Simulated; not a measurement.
# Run report: SiHCl3O, molecular dynamics (part 1 of 4)

SiHCl3O, computed with RKS PBE/6-31G.

It belongs to a series of runs on one base structure; here: dynamics from the start. Figures and captions count atoms from 1; the log counts them from 0 in places.

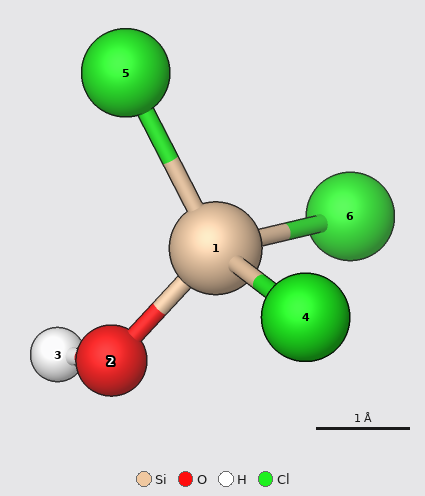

*The starting structure (ball-and-stick view, seen at a tilt; atoms are numbered from 1 in the order of the input).*

**Input**
```yaml
crystal:
  periodic: [false, false, false]
  atoms:
    - { symbol: Si, position_ang: [-0.033829, -0.031946, -0.03773] }
    - { symbol: O, position_ang: [-0.000868, -0.093682, 1.670358] }
    - { symbol: H, position_ang: [-0.815124, -0.139335, 2.219986] }
    - { symbol: Cl, position_ang: [2.028979, 0.008254, -0.628035] }
    - { symbol: Cl, position_ang: [-1.057101, 1.740164, -0.765874] }
    - { symbol: Cl, position_ang: [-1.029357, -1.764856, -0.889505] }
basis:
  gaussian: { orbitals: "6-31G" }
hamiltonian:
  xc: pbe
md:
  timestep: 0.5
  n_steps: 100
  ensemble: nve
  temperature: 1000.0
  initial_velocities: maxwell_boltzmann
  seed: 669483
```

Hardware: 1 thread of Arm Neoverse V1, 24 GiB of memory available, shared host.

Command:
```bash
dft run input.yaml --threads 1 --pin off --max-ram 2048MiB --backend cpu --events-out ev --progress --plain --runs-dir out
```

**Output**
```
Engine: dft, aarch64-unknown-linux-gnu
Functional definition: PBE
  parameter kappa = 0.804
  parameter beta = 0.06672455060314922
  exchange = pbe_x(kappa = kappa, mu = beta*pi^2/3)
  correlation = pbe_c(beta = beta)
724 factors; integrals over basis functions are off by at most 1.7e-4 eV
mean field evaluation 1: about -47480.4081 eV, gradient 5.6e1 eV
mean field evaluation 2: about -47417.7755 eV, gradient 1.7e2 eV
mean field evaluation 4: about -47486.0840 eV, gradient 1.5e1 eV
mean field evaluation 8: about -47486.7546 eV, gradient 1.3e-1 eV
mean field evaluation 16: about -47486.7546 eV, gradient 3.0e-6 eV
mean field -47486.75463256 eV, -1745.1060450682 hartree, gradient 4.7e-6 eV, S^2 0.000000; 0 other end points of the search recorded, 0 dependent functions left out
the calculation of the forces begins
reference -47486.75466477 eV, -1745.1060462521 hartree; 37, 37 occupied and 26, 26 virtual orbitals, 724 factors
md step     0: t =     0.00 fs  T =  1000.0 K  F+E_penalty+E_count = -47486.75463256 eV  E_kin = 0.517040 eV  conserved = -47486.23759256 eV  (26 SCF iters)
these checks for a lower state are left out or cut short: starts, cluster_reference, orbital_swaps, neighbouring_geometries, increment
724 factors; integrals over basis functions are off by at most 1.6e-4 eV
mean field -47486.74700287 eV, -1745.1057646821 hartree, gradient 2.2e-5 eV, S^2 0.000000; 0 other end points of the search recorded, 0 dependent functions left out
the calculation of the forces begins
reference -47486.74703514 eV, -1745.1057658683 hartree; 37, 37 occupied and 26, 26 virtual orbitals, 724 factors
md step     1: t =     0.50 fs  T =   985.7 K  F+E_penalty+E_count = -47486.74700287 eV  E_kin = 0.509668 eV  conserved = -47486.23733493 eV  (27 SCF iters)
[... from here on the SCF iterations and repeated set-up lines of each step are left out, up to the last step ...]
md step     2: t =     1.00 fs  T =   948.9 K  F+E_penalty+E_count = -47486.72745804 eV  E_kin = 0.490605 eV  conserved = -47486.23685331 eV  (26 SCF iters)
md step     3: t =     1.50 fs  T =   903.2 K  F+E_penalty+E_count = -47486.70334489 eV  E_kin = 0.466979 eV  conserved = -47486.23636578 eV  (27 SCF iters)
md step     4: t =     2.00 fs  T =   863.2 K  F+E_penalty+E_count = -47486.68232914 eV  E_kin = 0.446321 eV  conserved = -47486.23600800 eV  (27 SCF iters)
md step     5: t =     2.50 fs  T =   840.0 K  F+E_penalty+E_count = -47486.67014196 eV  E_kin = 0.434300 eV  conserved = -47486.23584225 eV  (27 SCF iters)
md step     6: t =     3.00 fs  T =   838.6 K  F+E_penalty+E_count = -47486.66946363 eV  E_kin = 0.433576 eV  conserved = -47486.23588797 eV  (22 SCF iters)
md step     7: t =     3.50 fs  T =   857.6 K  F+E_penalty+E_count = -47486.67955533 eV  E_kin = 0.443418 eV  conserved = -47486.23613740 eV  (27 SCF iters)
md step     8: t =     4.00 fs  T =   889.4 K  F+E_penalty+E_count = -47486.69639459 eV  E_kin = 0.459842 eV  conserved = -47486.23655299 eV  (27 SCF iters)
md step     9: t =     4.50 fs  T =   921.2 K  F+E_penalty+E_count = -47486.71336101 eV  E_kin = 0.476316 eV  conserved = -47486.23704545 eV  (27 SCF iters)
md step    10: t =     5.00 fs  T =   938.7 K  F+E_penalty+E_count = -47486.72277414 eV  E_kin = 0.485324 eV  conserved = -47486.23745012 eV  (27 SCF iters)
md step    11: t =     5.50 fs  T =   930.3 K  F+E_penalty+E_count = -47486.71854698 eV  E_kin = 0.481001 eV  conserved = -47486.23754595 eV  (26 SCF iters)
md step    12: t =     6.00 fs  T =   894.3 K  F+E_penalty+E_count = -47486.69953617 eV  E_kin = 0.462367 eV  conserved = -47486.23716887 eV  (27 SCF iters)
md step    13: t =     6.50 fs  T =   842.0 K  F+E_penalty+E_count = -47486.67178226 eV  E_kin = 0.435371 eV  conserved = -47486.23641102 eV  (26 SCF iters)
md step    14: t =     7.00 fs  T =   795.2 K  F+E_penalty+E_count = -47486.64683582 eV  E_kin = 0.411132 eV  conserved = -47486.23570369 eV  (27 SCF iters)
md step    15: t =     7.50 fs  T =   773.1 K  F+E_penalty+E_count = -47486.63525866 eV  E_kin = 0.399709 eV  conserved = -47486.23554967 eV  (26 SCF iters)
md step    16: t =     8.00 fs  T =   780.0 K  F+E_penalty+E_count = -47486.63934985 eV  E_kin = 0.403294 eV  conserved = -47486.23605591 eV  (27 SCF iters)
md step    17: t =     8.50 fs  T =   802.2 K  F+E_penalty+E_count = -47486.65159762 eV  E_kin = 0.414770 eV  conserved = -47486.23682753 eV  (27 SCF iters)
md step    18: t =     9.00 fs  T =   818.0 K  F+E_penalty+E_count = -47486.66031776 eV  E_kin = 0.422955 eV  conserved = -47486.23736234 eV  (27 SCF iters)
md step    19: t =     9.50 fs  T =   811.6 K  F+E_penalty+E_count = -47486.65706331 eV  E_kin = 0.419624 eV  conserved = -47486.23743925 eV  (26 SCF iters)
md step    20: t =    10.00 fs  T =   779.5 K  F+E_penalty+E_count = -47486.64019979 eV  E_kin = 0.403055 eV  conserved = -47486.23714431 eV  (27 SCF iters)
md step    21: t =    10.50 fs  T =   729.6 K  F+E_penalty+E_count = -47486.61391773 eV  E_kin = 0.377231 eV  conserved = -47486.23668720 eV  (27 SCF iters)
md step    22: t =    11.00 fs  T =   674.8 K  F+E_penalty+E_count = -47486.58516631 eV  E_kin = 0.348916 eV  conserved = -47486.23625036 eV  (27 SCF iters)
md step    23: t =    11.50 fs  T =   628.3 K  F+E_penalty+E_count = -47486.56078433 eV  E_kin = 0.324841 eV  conserved = -47486.23594299 eV  (27 SCF iters)
md step    24: t =    12.00 fs  T =   599.3 K  F+E_penalty+E_count = -47486.54566914 eV  E_kin = 0.309855 eV  conserved = -47486.23581450 eV  (22 SCF iters)
md step    25: t =    12.50 fs  T =   591.8 K  F+E_penalty+E_count = -47486.54188611 eV  E_kin = 0.306007 eV  conserved = -47486.23587919 eV  (22 SCF iters)
md step    26: t =    13.00 fs  T =   603.9 K  F+E_penalty+E_count = -47486.54838878 eV  E_kin = 0.312259 eV  conserved = -47486.23613002 eV  (27 SCF iters)
md step    27: t =    13.50 fs  T =   627.9 K  F+E_penalty+E_count = -47486.56116507 eV  E_kin = 0.324634 eV  conserved = -47486.23653123 eV  (27 SCF iters)
md step    28: t =    14.00 fs  T =   651.6 K  F+E_penalty+E_count = -47486.57389795 eV  E_kin = 0.336900 eV  conserved = -47486.23699783 eV  (27 SCF iters)
md step    29: t =    14.50 fs  T =   661.6 K  F+E_penalty+E_count = -47486.57943111 eV  E_kin = 0.342057 eV  conserved = -47486.23737428 eV  (27 SCF iters)
md step    30: t =    15.00 fs  T =   647.6 K  F+E_penalty+E_count = -47486.57227800 eV  E_kin = 0.334825 eV  conserved = -47486.23745274 eV  (27 SCF iters)
md step    31: t =    15.50 fs  T =   608.6 K  F+E_penalty+E_count = -47486.55176403 eV  E_kin = 0.314683 eV  conserved = -47486.23708064 eV  (27 SCF iters)
md step    32: t =    16.00 fs  T =   556.5 K  F+E_penalty+E_count = -47486.52408552 eV  E_kin = 0.287739 eV  conserved = -47486.23634644 eV  (27 SCF iters)
md step    33: t =    16.50 fs  T =   512.5 K  F+E_penalty+E_count = -47486.50064840 eV  E_kin = 0.264986 eV  conserved = -47486.23566232 eV  (27 SCF iters)
md step    34: t =    17.00 fs  T =   495.7 K  F+E_penalty+E_count = -47486.49180075 eV  E_kin = 0.256287 eV  conserved = -47486.23551392 eV  (22 SCF iters)
md step    35: t =    17.50 fs  T =   510.1 K  F+E_penalty+E_count = -47486.49976699 eV  E_kin = 0.263753 eV  conserved = -47486.23601417 eV  (27 SCF iters)
md step    36: t =    18.00 fs  T =   542.0 K  F+E_penalty+E_count = -47486.51702149 eV  E_kin = 0.280233 eV  conserved = -47486.23678873 eV  (27 SCF iters)
md step    37: t =    18.50 fs  T =   569.3 K  F+E_penalty+E_count = -47486.53168610 eV  E_kin = 0.294343 eV  conserved = -47486.23734307 eV  (27 SCF iters)
md step    38: t =    19.00 fs  T =   575.2 K  F+E_penalty+E_count = -47486.53487143 eV  E_kin = 0.297425 eV  conserved = -47486.23744599 eV  (27 SCF iters)
md step    39: t =    19.50 fs  T =   555.6 K  F+E_penalty+E_count = -47486.52441943 eV  E_kin = 0.287249 eV  conserved = -47486.23717051 eV  (26 SCF iters)
md step    40: t =    20.00 fs  T =   517.2 K  F+E_penalty+E_count = -47486.50412203 eV  E_kin = 0.267402 eV  conserved = -47486.23672002 eV  (27 SCF iters)
md step    41: t =    20.50 fs  T =   472.8 K  F+E_penalty+E_count = -47486.48075183 eV  E_kin = 0.244473 eV  conserved = -47486.23627858 eV  (27 SCF iters)
md step    42: t =    21.00 fs  T =   435.6 K  F+E_penalty+E_count = -47486.46117274 eV  E_kin = 0.225213 eV  conserved = -47486.23595990 eV  (27 SCF iters)
md step    43: t =    21.50 fs  T =   415.1 K  F+E_penalty+E_count = -47486.45043614 eV  E_kin = 0.214618 eV  conserved = -47486.23581810 eV  (22 SCF iters)
md step    44: t =    22.00 fs  T =   415.7 K  F+E_penalty+E_count = -47486.45081154 eV  E_kin = 0.214940 eV  conserved = -47486.23587153 eV  (22 SCF iters)
md step    45: t =    22.50 fs  T =   435.8 K  F+E_penalty+E_count = -47486.46143794 eV  E_kin = 0.225322 eV  conserved = -47486.23611615 eV  (27 SCF iters)
md step    46: t =    23.00 fs  T =   467.8 K  F+E_penalty+E_count = -47486.47841303 eV  E_kin = 0.241894 eV  conserved = -47486.23651932 eV  (27 SCF iters)
md step    47: t =    23.50 fs  T =   499.8 K  F+E_penalty+E_count = -47486.49540803 eV  E_kin = 0.258411 eV  conserved = -47486.23699711 eV  (27 SCF iters)
md step    48: t =    24.00 fs  T =   517.8 K  F+E_penalty+E_count = -47486.50512142 eV  E_kin = 0.267730 eV  conserved = -47486.23739138 eV  (27 SCF iters)
md step    49: t =    24.50 fs  T =   511.3 K  F+E_penalty+E_count = -47486.50184105 eV  E_kin = 0.264357 eV  conserved = -47486.23748365 eV  (27 SCF iters)
md step    50: t =    25.00 fs  T =   478.9 K  F+E_penalty+E_count = -47486.48473408 eV  E_kin = 0.247624 eV  conserved = -47486.23710988 eV  (27 SCF iters)
md step    51: t =    25.50 fs  T =   432.7 K  F+E_penalty+E_count = -47486.46006597 eV  E_kin = 0.223708 eV  conserved = -47486.23635823 eV  (27 SCF iters)
md step    52: t =    26.00 fs  T =   394.3 K  F+E_penalty+E_count = -47486.43952221 eV  E_kin = 0.203862 eV  conserved = -47486.23566060 eV  (27 SCF iters)
md step    53: t =    26.50 fs  T =   383.2 K  F+E_penalty+E_count = -47486.43363457 eV  E_kin = 0.198106 eV  conserved = -47486.23552850 eV  (27 SCF iters)
md step    54: t =    27.00 fs  T =   402.9 K  F+E_penalty+E_count = -47486.44436810 eV  E_kin = 0.208297 eV  conserved = -47486.23607149 eV  (27 SCF iters)
md step    55: t =    27.50 fs  T =   438.4 K  F+E_penalty+E_count = -47486.46356436 eV  E_kin = 0.226683 eV  conserved = -47486.23688130 eV  (27 SCF iters)
md step    56: t =    28.00 fs  T =   466.9 K  F+E_penalty+E_count = -47486.47882755 eV  E_kin = 0.241391 eV  conserved = -47486.23743668 eV  (27 SCF iters)
md step    57: t =    28.50 fs  T =   471.4 K  F+E_penalty+E_count = -47486.48126498 eV  E_kin = 0.243756 eV  conserved = -47486.23750863 eV  (27 SCF iters)
md step    58: t =    29.00 fs  T =   448.7 K  F+E_penalty+E_count = -47486.46921214 eV  E_kin = 0.232021 eV  conserved = -47486.23719107 eV  (27 SCF iters)
md step    59: t =    29.50 fs  T =   407.0 K  F+E_penalty+E_count = -47486.44715246 eV  E_kin = 0.210448 eV  conserved = -47486.23670483 eV  (26 SCF iters)
md step    60: t =    30.00 fs  T =   360.2 K  F+E_penalty+E_count = -47486.42245720 eV  E_kin = 0.186213 eV  conserved = -47486.23624413 eV  (27 SCF iters)
md step    61: t =    30.50 fs  T =   321.8 K  F+E_penalty+E_count = -47486.40232832 eV  E_kin = 0.166403 eV  conserved = -47486.23592493 eV  (27 SCF iters)
md step    62: t =    31.00 fs  T =   301.8 K  F+E_penalty+E_count = -47486.39184321 eV  E_kin = 0.156042 eV  conserved = -47486.23580092 eV  (22 SCF iters)
md step    63: t =    31.50 fs  T =   303.8 K  F+E_penalty+E_count = -47486.39299034 eV  E_kin = 0.157102 eV  conserved = -47486.23588853 eV  (22 SCF iters)
md step    64: t =    32.00 fs  T =   325.3 K  F+E_penalty+E_count = -47486.40435936 eV  E_kin = 0.168181 eV  conserved = -47486.23617871 eV  (27 SCF iters)
md step    65: t =    32.50 fs  T =   357.2 K  F+E_penalty+E_count = -47486.42132461 eV  E_kin = 0.184698 eV  conserved = -47486.23662660 eV  (27 SCF iters)
md step    66: t =    33.00 fs  T =   386.3 K  F+E_penalty+E_count = -47486.43686781 eV  E_kin = 0.199743 eV  conserved = -47486.23712516 eV  (27 SCF iters)
md step    67: t =    33.50 fs  T =   398.3 K  F+E_penalty+E_count = -47486.44340096 eV  E_kin = 0.205917 eV  conserved = -47486.23748366 eV  (27 SCF iters)
md step    68: t =    34.00 fs  T =   383.6 K  F+E_penalty+E_count = -47486.43579422 eV  E_kin = 0.198327 eV  conserved = -47486.23746713 eV  (27 SCF iters)
md step    69: t =    34.50 fs  T =   344.1 K  F+E_penalty+E_count = -47486.41486714 eV  E_kin = 0.177920 eV  conserved = -47486.23694699 eV  (27 SCF iters)
md step    70: t =    35.00 fs  T =   295.7 K  F+E_penalty+E_count = -47486.38899237 eV  E_kin = 0.152875 eV  conserved = -47486.23611743 eV  (27 SCF iters)
md step    71: t =    35.50 fs  T =   261.8 K  F+E_penalty+E_count = -47486.37085192 eV  E_kin = 0.135343 eV  conserved = -47486.23550924 eV  (27 SCF iters)
md step    72: t =    36.00 fs  T =   259.1 K  F+E_penalty+E_count = -47486.36954459 eV  E_kin = 0.133955 eV  conserved = -47486.23558972 eV  (27 SCF iters)
md step    73: t =    36.50 fs  T =   285.4 K  F+E_penalty+E_count = -47486.38387243 eV  E_kin = 0.147577 eV  conserved = -47486.23629576 eV  (27 SCF iters)
md step    74: t =    37.00 fs  T =   321.3 K  F+E_penalty+E_count = -47486.40324520 eV  E_kin = 0.166145 eV  conserved = -47486.23709987 eV  (27 SCF iters)
md step    75: t =    37.50 fs  T =   343.8 K  F+E_penalty+E_count = -47486.41529918 eV  E_kin = 0.177779 eV  conserved = -47486.23752047 eV  (27 SCF iters)
md step    76: t =    38.00 fs  T =   339.9 K  F+E_penalty+E_count = -47486.41315856 eV  E_kin = 0.175718 eV  conserved = -47486.23744026 eV  (27 SCF iters)
md step    77: t =    38.50 fs  T =   310.4 K  F+E_penalty+E_count = -47486.39754142 eV  E_kin = 0.160513 eV  conserved = -47486.23702803 eV  (27 SCF iters)
md step    78: t =    39.00 fs  T =   266.9 K  F+E_penalty+E_count = -47486.37449777 eV  E_kin = 0.137978 eV  conserved = -47486.23651979 eV  (27 SCF iters)
md step    79: t =    39.50 fs  T =   223.9 K  F+E_penalty+E_count = -47486.35185329 eV  E_kin = 0.115763 eV  conserved = -47486.23608985 eV  (26 SCF iters)
md step    80: t =    40.00 fs  T =   194.5 K  F+E_penalty+E_count = -47486.33639340 eV  E_kin = 0.100562 eV  conserved = -47486.23583184 eV  (22 SCF iters)
md step    81: t =    40.50 fs  T =   186.6 K  F+E_penalty+E_count = -47486.33225566 eV  E_kin = 0.096474 eV  conserved = -47486.23578201 eV  (22 SCF iters)
md step    82: t =    41.00 fs  T =   201.7 K  F+E_penalty+E_count = -47486.34025099 eV  E_kin = 0.104307 eV  conserved = -47486.23594401 eV  (22 SCF iters)
md step    83: t =    41.50 fs  T =   235.0 K  F+E_penalty+E_count = -47486.35777528 eV  E_kin = 0.121480 eV  conserved = -47486.23629559 eV  (27 SCF iters)
md step    84: t =    42.00 fs  T =   275.5 K  F+E_penalty+E_count = -47486.37922709 eV  E_kin = 0.142455 eV  conserved = -47486.23677225 eV  (26 SCF iters)
md step    85: t =    42.50 fs  T =   309.3 K  F+E_penalty+E_count = -47486.39715010 eV  E_kin = 0.159909 eV  conserved = -47486.23724079 eV  (27 SCF iters)
md step    86: t =    43.00 fs  T =   322.9 K  F+E_penalty+E_count = -47486.40443744 eV  E_kin = 0.166945 eV  conserved = -47486.23749289 eV  (27 SCF iters)
md step    87: t =    43.50 fs  T =   309.9 K  F+E_penalty+E_count = -47486.39756541 eV  E_kin = 0.160248 eV  conserved = -47486.23731741 eV  (27 SCF iters)
md step    88: t =    44.00 fs  T =   276.5 K  F+E_penalty+E_count = -47486.37964605 eV  E_kin = 0.142969 eV  conserved = -47486.23667699 eV  (27 SCF iters)
md step    89: t =    44.50 fs  T =   241.3 K  F+E_penalty+E_count = -47486.36065177 eV  E_kin = 0.124771 eV  conserved = -47486.23588091 eV  (27 SCF iters)
md step    90: t =    45.00 fs  T =   226.5 K  F+E_penalty+E_count = -47486.35258120 eV  E_kin = 0.117110 eV  conserved = -47486.23547090 eV  (27 SCF iters)
md step    91: t =    45.50 fs  T =   243.2 K  F+E_penalty+E_count = -47486.36152933 eV  E_kin = 0.125766 eV  conserved = -47486.23576311 eV  (27 SCF iters)
md step    92: t =    46.00 fs  T =   283.6 K  F+E_penalty+E_count = -47486.38316730 eV  E_kin = 0.146641 eV  conserved = -47486.23652652 eV  (27 SCF iters)
md step    93: t =    46.50 fs  T =   326.5 K  F+E_penalty+E_count = -47486.40603006 eV  E_kin = 0.168806 eV  conserved = -47486.23722396 eV  (27 SCF iters)
md step    94: t =    47.00 fs  T =   351.7 K  F+E_penalty+E_count = -47486.41932896 eV  E_kin = 0.181839 eV  conserved = -47486.23749013 eV  (27 SCF iters)
md step    95: t =    47.50 fs  T =   350.6 K  F+E_penalty+E_count = -47486.41856594 eV  E_kin = 0.181255 eV  conserved = -47486.23731082 eV  (27 SCF iters)
md step    96: t =    48.00 fs  T =   327.3 K  F+E_penalty+E_count = -47486.40608897 eV  E_kin = 0.169209 eV  conserved = -47486.23687948 eV  (27 SCF iters)
md step    97: t =    48.50 fs  T =   293.9 K  F+E_penalty+E_count = -47486.38836730 eV  E_kin = 0.151960 eV  conserved = -47486.23640716 eV  (28 SCF iters)
md step    98: t =    49.00 fs  T =   264.4 K  F+E_penalty+E_count = -47486.37275049 eV  E_kin = 0.136715 eV  conserved = -47486.23603537 eV  (27 SCF iters)
md step    99: t =    49.50 fs  T =   250.1 K  F+E_penalty+E_count = -47486.36515113 eV  E_kin = 0.129317 eV  conserved = -47486.23583389 eV  (26 SCF iters)
these checks for a lower state are left out or cut short: starts, cluster_reference, orbital_swaps, neighbouring_geometries, increment
724 factors; integrals over basis functions are off by at most 1.6e-4 eV
mean field -47486.36881529 eV, -1745.0918665449 hartree, gradient 1.4e-5 eV, S^2 0.000000; 0 other end points of the search recorded, 0 dependent functions left out
the calculation of the forces begins
reference -47486.36884780 eV, -1745.0918677397 hartree; 37, 37 occupied and 26, 26 virtual orbitals, 724 factors
724 factors; integrals over basis functions are off by at most 1.6e-4 eV
mean field evaluation 800: about -47486.3273 eV, gradient 3.5e0 eV
mean field -47486.36881529 eV, -1745.0918665449 hartree, gradient 1.4e-5 eV, S^2 0.000000; 1 other end points of the search recorded, 0 dependent functions left out
the calculation of the forces begins
reference -47486.36884780 eV, -1745.0918677397 hartree; 37, 37 occupied and 26, 26 virtual orbitals, 724 factors
md step   100: t =    50.00 fs  T =   257.2 K  F+E_penalty+E_count = -47486.36881529 eV  E_kin = 0.132989 eV  conserved = -47486.23582676 eV  (26 SCF iters)
```

Time and hardware: the PBE/6-31G dynamics run behind this (6 atoms in its input) needed 5.5 min of wall time on one thread of Arm Neoverse V1. The machine was shared, so the time is rough. The program was a development build.
